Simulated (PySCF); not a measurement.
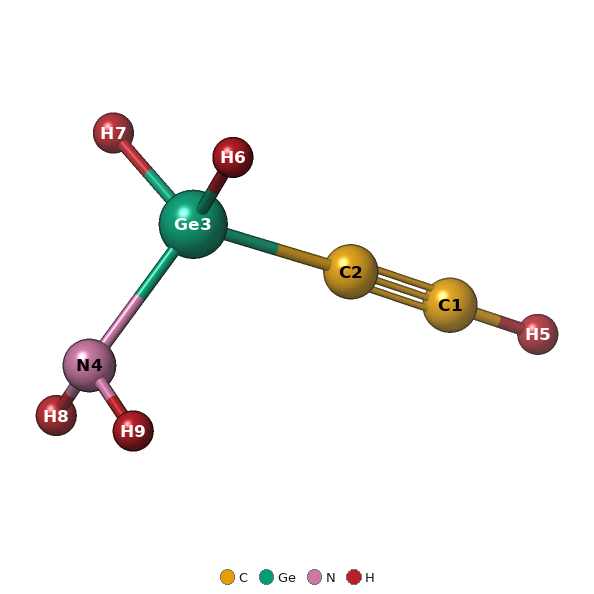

Computed geometry: PBE0-D3(BJ)/def2-SVP optimisation. No frequency run is at hand to confirm it as a minimum. Level of theory: delta-SCF UKS SCAN, pcX-2 on the ionised atom, pcseg-1 elsewhere, spin-free X2C (PySCF 2.14.0).

Give the core-electron binding energies (to vacuum) of C1 1s, C2 1s, N4 1s.

| atom | level | binding energy (eV) |
| --- | --- | --- |
| C1 | 1s | 290.3 |
| C2 | 1s | 290.1 |
| N4 | 1s | 404.6 |

The PySCF run behind this (9 atoms in its input) took 21 s of wall time on one thread of Arm Neoverse N1, with a peak memory of 0.42 GiB. The host was shared, so the time is rough.
